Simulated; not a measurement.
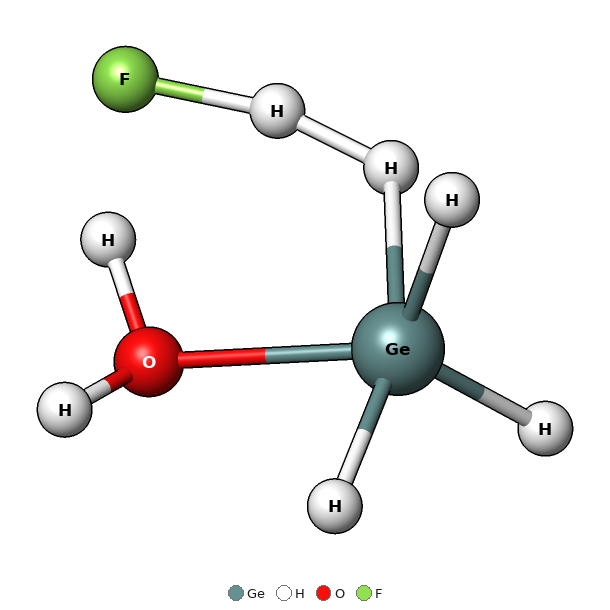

Sticks follow a distance rule. Harmonic vibrations computed with RKS PBE0-D4/def2-TZVP at a stationary point of the same level.

Minimum or transition state?

A first-order saddle point: one imaginary frequency, 969i cm⁻¹.

List the wavenumbers.

24 modes: 969i, 117, 194, 296, 404, 454, 559, 737, 768, 799, 907, 942, 968, 978, 1124, 1195, 1381, 1741, 1885, 2013, 2143, 2173, 2368, 3868 cm⁻¹.

Time and hardware: the PBE0-D4/def2-TZVP vibrational analysis behind this (10 atoms in its input) took 63 s (wall time) on 4 threads of Arm Neoverse V2. The host was shared, so the time is rough. The program was a development build.
